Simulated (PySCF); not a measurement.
# AlH4: NMR shifts in solvents

Aim: compute the NMR shifts of AlH4 (`[AlH4-]`), and see what a dielectric continuum does where one was used.

Computed with PySCF 2.14.0, with density-fitted response routines of our own, on a single molecule, in the gas phase or a continuum. Atoms count from 0, in the outputs and in this text.

### 1 The starting structure

5 atoms, charge -1, multiplicity 1; geometry from: GFN2-xTB.

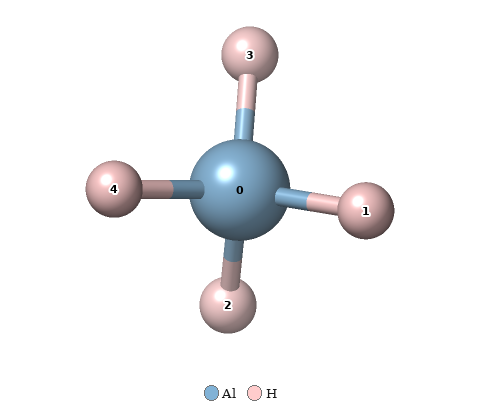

The starting geometry (aluminium light blue, hydrogen pink), atoms numbered; sticks join atoms by distance.

### 2 Relaxing the molecule at PBE0-D3(BJ)/def2-SVP

Job settings and geometry (Å):

```
{"job": {"xc": "PBE0", "basis": "def2-SVP", "d3": "d3bj", "grid": 1, "kind": "geom"}, "charge": -1, "multiplicity": 1}
Al     0.003730     0.001710    -0.007050
H      0.615800     1.173530    -0.955490
H     -1.069810     0.648890     1.031490
H      1.208660    -0.705680     0.828820
H     -0.741130    -1.112750    -0.932150
```

Standard output:

```text
step   0  E = -244.63750570  max force = 0.003846
step   1  E = -244.63794369  max force = 0.000120
step   2  E = -244.63794413  max force = 0.000020
optimisation converged
```

It took 1 s on 1 thread, shared host.

Relaxation path:

| step | energy from step 0 (eV) | largest force component (eV/Å) |
| --- | --- | --- |
| 0 | 0.0000 | 0.1978 |
| 1 | -0.0119 | 0.0062 |
| 2 | -0.0119 | 0.0010 |

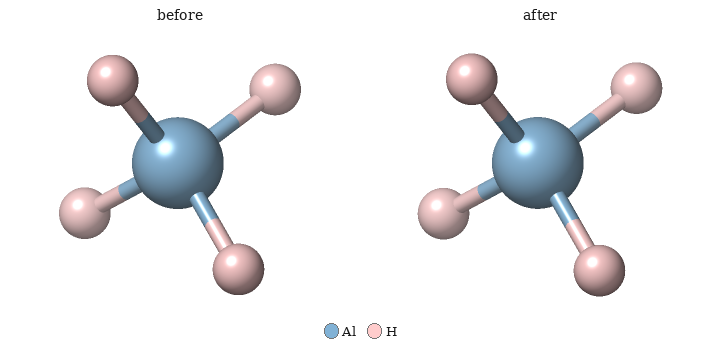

Before and after, at one scale.

Distances of close pairs at the start and the end, largest changes first:

| bond | before (Å) | after (Å) | change (Å) |
| --- | --- | --- | --- |
| Al0–H1 | 1.627 | 1.651 | +0.024 |
| Al0–H2 | 1.628 | 1.651 | +0.023 |
| Al0–H3 | 1.628 | 1.651 | +0.023 |
| Al0–H4 | 1.629 | 1.651 | +0.022 |

The final coordinates are the input of the step that follows.

| at the end point | value |
| --- | --- |
| point group (found at 0.08 Å tolerance) | Td |
| rotational constants (GHz, main isotopes) | 69.021, 69.005, 69.001 |

### 3 Shielding tensors: PBE0/pcSseg-1 in chloroform

Job settings and geometry (Å):

```
{"job": {"kind": "nmr", "xc": "PBE0", "basis": "pcSseg-1", "solvent": "chloroform", "pop": false}, "charge": -1, "multiplicity": 1}
Al     0.003496     0.001299    -0.006877
H      0.623103     1.190723    -0.969276
H     -1.084497     0.656757     1.047481
H      1.226709    -0.715016     0.838982
H     -0.751561    -1.128063    -0.944690
```

Method: GIAO PBE0/pcSseg-1 NMR shielding, non-relativistic, IEF-PCM chloroform.

Standard output:

```text
coarse grid: 4104 points
cycle   1  E = -244.7618654796  dE = -4.848e-01  |g| = 1.642e-01  |ddm| = 1.674e+00
cycle   2  E = -244.7765229399  dE = -1.466e-02  |g| = 5.158e-02  |ddm| = 4.914e-01
cycle   3  E = -244.7779277513  dE = -1.405e-03  |g| = 1.303e-02  |ddm| = 1.151e-01
cycle   4  E = -244.7779673907  dE = -3.964e-05  |g| = 2.321e-03  |ddm| = 1.817e-02
cycle   5  E = -244.7779679235  dE = -5.328e-07  |g| = 2.870e-04  |ddm| = 3.151e-03
final grid: 33384 points
cycle   6  E = -244.7834935292  dE = -8.372e-07  |g| = 7.103e-04  |ddm| = 2.483e-03
cycle   7  E = -244.7834935576  dE = -2.841e-08  |g| = 3.567e-04  |ddm| = 5.192e-04
cycle   8  E = -244.7834935672  dE = -9.574e-09  |g| = 9.495e-06  |ddm| = 1.816e-04
cycle   9  E = -244.7834935673  dE = -4.286e-11  |g| = 2.783e-06  |ddm| = 2.842e-05
converged SCF energy = -244.7834935673

GIAO shielding tensors (ppm)
atom      isotropic    diamagn.    paramagn.     s11        s22        s33       span
  0 Al     481.357     793.914    -312.557    481.332    481.362    481.379      0.047
  1 H       28.296      29.210      -0.914     26.658     26.658     31.571      4.913
  2 H       28.295      29.210      -0.915     26.657     26.658     31.570      4.913
  3 H       28.296      29.211      -0.915     26.658     26.659     31.571      4.913
  4 H       28.296      29.211      -0.915     26.658     26.658     31.570      4.913
```

Wall time 0.7 s (1 thread, shared host).

Shifts follow as δ = σ(reference) − σ, with reference shieldings (ppm) from runs at the same level and on the same kind of geometry: 1H TMS 31.25, 27Al AlH4- 481.4. The references are single molecules in the same continuum. Shifts against hydride references such as AlH4− lie on their own scale. This molecule is itself the reference for 27Al, where its shift is zero by definition. Atoms listed in one row are averaged.

| atoms | environment | σ (ppm) | δ (ppm) |
| --- | --- | --- | --- |
| H1, H2, H3, H4 | hydrogen on an aluminium | 28.30 | 2.95 |
| Al0 | aluminium bonded to 4 H | 481.4 | 0.0 |

### 4 Shielding tensors: PBE0/pcSseg-1 in dimethylsulfoxide

Job settings and geometry (Å):

```
{"job": {"kind": "nmr", "xc": "PBE0", "basis": "pcSseg-1", "solvent": "dimethylsulfoxide", "pop": false}, "charge": -1, "multiplicity": 1}
Al     0.003496     0.001299    -0.006877
H      0.623103     1.190723    -0.969276
H     -1.084497     0.656757     1.047481
H      1.226709    -0.715016     0.838982
H     -0.751561    -1.128063    -0.944690
```

With the program's defaults for keys left out, this is: GIAO PBE0/pcSseg-1 NMR shielding, non-relativistic, IEF-PCM dimethylsulfoxide.

Standard output:

```text
coarse grid: 4104 points
cycle   1  E = -244.7807553041  dE = -5.036e-01  |g| = 1.606e-01  |ddm| = 1.675e+00
cycle   2  E = -244.7947068414  dE = -1.395e-02  |g| = 4.793e-02  |ddm| = 4.812e-01
cycle   3  E = -244.7959306763  dE = -1.224e-03  |g| = 1.182e-02  |ddm| = 1.085e-01
cycle   4  E = -244.7959633499  dE = -3.267e-05  |g| = 2.353e-03  |ddm| = 1.708e-02
cycle   5  E = -244.7959639531  dE = -6.032e-07  |g| = 2.798e-04  |ddm| = 3.633e-03
final grid: 33384 points
cycle   6  E = -244.8014908217  dE = -8.413e-07  |g| = 7.140e-04  |ddm| = 2.548e-03
cycle   7  E = -244.8014908511  dE = -2.946e-08  |g| = 3.589e-04  |ddm| = 5.581e-04
cycle   8  E = -244.8014908608  dE = -9.657e-09  |g| = 8.805e-06  |ddm| = 1.808e-04
cycle   9  E = -244.8014908608  dE = -4.258e-11  |g| = 2.554e-06  |ddm| = 3.203e-05
converged SCF energy = -244.8014908608

GIAO shielding tensors (ppm)
atom      isotropic    diamagn.    paramagn.     s11        s22        s33       span
  0 Al     479.767     793.779    -314.012    479.743    479.777    479.782      0.038
  1 H       28.336      29.227      -0.891     26.697     26.698     31.614      4.916
  2 H       28.336      29.228      -0.891     26.697     26.698     31.613      4.916
  3 H       28.336      29.228      -0.892     26.697     26.698     31.613      4.917
  4 H       28.337      29.228      -0.892     26.698     26.698     31.614      4.916
```

Wall time 0.6 s (1 thread, shared host).

This run: δ Al0 0.0, H1 2.90 ppm (means over like atoms).

### 5 Nuclear shieldings: PBE0/pcSseg-1 in water

Job settings and geometry (Å):

```
{"job": {"kind": "nmr", "xc": "PBE0", "basis": "pcSseg-1", "solvent": "water", "pop": false}, "charge": -1, "multiplicity": 1}
Al     0.003496     0.001299    -0.006877
H      0.623103     1.190723    -0.969276
H     -1.084497     0.656757     1.047481
H      1.226709    -0.715016     0.838982
H     -0.751561    -1.128063    -0.944690
```

With the program's defaults for keys left out, this is: GIAO PBE0/pcSseg-1 NMR shielding, non-relativistic, IEF-PCM water.

Standard output:

```text
coarse grid: 4104 points
cycle   1  E = -244.7816041084  dE = -5.044e-01  |g| = 1.604e-01  |ddm| = 1.675e+00
cycle   2  E = -244.7955257704  dE = -1.392e-02  |g| = 4.777e-02  |ddm| = 4.808e-01
cycle   3  E = -244.7967419602  dE = -1.216e-03  |g| = 1.176e-02  |ddm| = 1.082e-01
cycle   4  E = -244.7967743387  dE = -3.238e-05  |g| = 2.355e-03  |ddm| = 1.704e-02
cycle   5  E = -244.7967749460  dE = -6.073e-07  |g| = 2.796e-04  |ddm| = 3.659e-03
final grid: 33384 points
cycle   6  E = -244.8023018792  dE = -8.416e-07  |g| = 7.141e-04  |ddm| = 2.552e-03
cycle   7  E = -244.8023019087  dE = -2.951e-08  |g| = 3.590e-04  |ddm| = 5.602e-04
cycle   8  E = -244.8023019184  dE = -9.656e-09  |g| = 8.782e-06  |ddm| = 1.807e-04
cycle   9  E = -244.8023019184  dE = -4.241e-11  |g| = 2.543e-06  |ddm| = 3.230e-05
converged SCF energy = -244.8023019184

GIAO shielding tensors (ppm)
atom      isotropic    diamagn.    paramagn.     s11        s22        s33       span
  0 Al     479.699     793.772    -314.073    479.675    479.709    479.713      0.038
  1 H       28.338      29.228      -0.890     26.699     26.700     31.616      4.916
  2 H       28.338      29.228      -0.890     26.699     26.700     31.615      4.916
  3 H       28.338      29.228      -0.891     26.699     26.700     31.615      4.917
  4 H       28.339      29.229      -0.891     26.700     26.700     31.616      4.916
```

Wall time 0.7 s (1 thread, shared host).

This run: δ Al0 0.0, H1 2.90 ppm (means over like atoms).

### 6 Shielding tensors: PBE0/pcSseg-1 in acetonitrile

Job settings and geometry (Å):

```
{"job": {"kind": "nmr", "xc": "PBE0", "basis": "pcSseg-1", "solvent": "acetonitrile", "pop": false}, "charge": -1, "multiplicity": 1}
Al     0.003496     0.001299    -0.006877
H      0.623103     1.190723    -0.969276
H     -1.084497     0.656757     1.047481
H      1.226709    -0.715016     0.838982
H     -0.751561    -1.128063    -0.944690
```

Level: GIAO PBE0/pcSseg-1 NMR shielding, non-relativistic, IEF-PCM acetonitrile.

Standard output:

```text
coarse grid: 4104 points
cycle   1  E = -244.7800968523  dE = -5.029e-01  |g| = 1.607e-01  |ddm| = 1.675e+00
cycle   2  E = -244.7940716861  dE = -1.397e-02  |g| = 4.805e-02  |ddm| = 4.815e-01
cycle   3  E = -244.7953014818  dE = -1.230e-03  |g| = 1.186e-02  |ddm| = 1.087e-01
cycle   4  E = -244.7953343854  dE = -3.290e-05  |g| = 2.352e-03  |ddm| = 1.712e-02
cycle   5  E = -244.7953349855  dE = -6.001e-07  |g| = 2.800e-04  |ddm| = 3.614e-03
final grid: 33384 points
cycle   6  E = -244.8008618044  dE = -8.411e-07  |g| = 7.139e-04  |ddm| = 2.545e-03
cycle   7  E = -244.8008618339  dE = -2.942e-08  |g| = 3.589e-04  |ddm| = 5.565e-04
cycle   8  E = -244.8008618435  dE = -9.657e-09  |g| = 8.824e-06  |ddm| = 1.809e-04
cycle   9  E = -244.8008618436  dE = -4.241e-11  |g| = 2.562e-06  |ddm| = 3.184e-05
converged SCF energy = -244.8008618436

GIAO shielding tensors (ppm)
atom      isotropic    diamagn.    paramagn.     s11        s22        s33       span
  0 Al     479.820     793.784    -313.964    479.796    479.829    479.835      0.039
  1 H       28.335      29.226      -0.892     26.696     26.696     31.612      4.916
  2 H       28.335      29.227      -0.892     26.696     26.697     31.612      4.916
  3 H       28.335      29.227      -0.893     26.695     26.696     31.612      4.916
  4 H       28.335      29.228      -0.893     26.696     26.697     31.612      4.916
```

Run time: 0.7 s. Hardware: 1 thread, shared host.

Key values: δ Al0 0.0, H1 2.91 ppm (means over like atoms).

### 7 Shielding tensors: PBE0/pcSseg-1 in benzene

Job settings and geometry (Å):

```
{"job": {"kind": "nmr", "xc": "PBE0", "basis": "pcSseg-1", "solvent": "benzene", "pop": false}, "charge": -1, "multiplicity": 1}
Al     0.003496     0.001299    -0.006877
H      0.623103     1.190723    -0.969276
H     -1.084497     0.656757     1.047481
H      1.226709    -0.715016     0.838982
H     -0.751561    -1.128063    -0.944690
```

Level: GIAO PBE0/pcSseg-1 NMR shielding, non-relativistic, IEF-PCM benzene.

Standard output:

```text
coarse grid: 4104 points
cycle   1  E = -244.7392412144  dE = -4.624e-01  |g| = 1.687e-01  |ddm| = 1.674e+00
cycle   2  E = -244.7548297408  dE = -1.559e-02  |g| = 5.608e-02  |ddm| = 5.057e-01
cycle   3  E = -244.7564767518  dE = -1.647e-03  |g| = 1.443e-02  |ddm| = 1.237e-01
cycle   4  E = -244.7565254510  dE = -4.870e-05  |g| = 2.308e-03  |ddm| = 1.955e-02
cycle   5  E = -244.7565259339  dE = -4.830e-07  |g| = 2.999e-04  |ddm| = 2.740e-03
final grid: 33384 points
cycle   6  E = -244.7620503481  dE = -8.373e-07  |g| = 7.043e-04  |ddm| = 2.445e-03
cycle   7  E = -244.7620503754  dE = -2.731e-08  |g| = 3.522e-04  |ddm| = 4.852e-04
cycle   8  E = -244.7620503847  dE = -9.286e-09  |g| = 1.048e-05  |ddm| = 1.795e-04
cycle   9  E = -244.7620503848  dE = -4.889e-11  |g| = 3.029e-06  |ddm| = 2.750e-05
converged SCF energy = -244.7620503848

GIAO shielding tensors (ppm)
atom      isotropic    diamagn.    paramagn.     s11        s22        s33       span
  0 Al     483.436     794.050    -310.614    483.405    483.439    483.462      0.057
  1 H       28.250      29.192      -0.942     26.614     26.615     31.521      4.906
  2 H       28.249      29.191      -0.942     26.614     26.614     31.520      4.906
  3 H       28.251      29.193      -0.943     26.615     26.616     31.521      4.906
  4 H       28.250      29.192      -0.942     26.614     26.615     31.520      4.906
```

Wall time 0.7 s (1 thread, shared host).

Key values: δ Al0 0.0, H1 3.01 ppm (means over like atoms).

### 8 NMR shieldings: PBE0/pcSseg-1 in methanol

Job settings and geometry (Å):

```
{"job": {"kind": "nmr", "xc": "PBE0", "basis": "pcSseg-1", "solvent": "methanol", "pop": false}, "charge": -1, "multiplicity": 1}
Al     0.003496     0.001299    -0.006877
H      0.623103     1.190723    -0.969276
H     -1.084497     0.656757     1.047481
H      1.226709    -0.715016     0.838982
H     -0.751561    -1.128063    -0.944690
```

Level: GIAO PBE0/pcSseg-1 NMR shielding, non-relativistic, IEF-PCM methanol.

Standard output:

```text
coarse grid: 4104 points
cycle   1  E = -244.7798358149  dE = -5.027e-01  |g| = 1.608e-01  |ddm| = 1.675e+00
cycle   2  E = -244.7938199133  dE = -1.398e-02  |g| = 4.810e-02  |ddm| = 4.816e-01
cycle   3  E = -244.7950520793  dE = -1.232e-03  |g| = 1.188e-02  |ddm| = 1.088e-01
cycle   4  E = -244.7950850744  dE = -3.300e-05  |g| = 2.351e-03  |ddm| = 1.713e-02
cycle   5  E = -244.7950856733  dE = -5.989e-07  |g| = 2.801e-04  |ddm| = 3.606e-03
final grid: 33384 points
cycle   6  E = -244.8006124727  dE = -8.410e-07  |g| = 7.138e-04  |ddm| = 2.544e-03
cycle   7  E = -244.8006125021  dE = -2.940e-08  |g| = 3.588e-04  |ddm| = 5.559e-04
cycle   8  E = -244.8006125118  dE = -9.657e-09  |g| = 8.831e-06  |ddm| = 1.809e-04
cycle   9  E = -244.8006125118  dE = -4.241e-11  |g| = 2.565e-06  |ddm| = 3.176e-05
converged SCF energy = -244.8006125118

GIAO shielding tensors (ppm)
atom      isotropic    diamagn.    paramagn.     s11        s22        s33       span
  0 Al     479.841     793.786    -313.945    479.817    479.850    479.856      0.039
  1 H       28.334      29.226      -0.892     26.695     26.696     31.612      4.916
  2 H       28.334      29.227      -0.893     26.695     26.696     31.611      4.916
  3 H       28.334      29.227      -0.893     26.695     26.696     31.611      4.916
  4 H       28.335      29.227      -0.893     26.696     26.696     31.611      4.916
```

It took 0.6 s on 1 thread, shared host.

This run: δ Al0 0.0, H1 2.91 ppm (means over like atoms).

(Continued in part 2 of 2.)
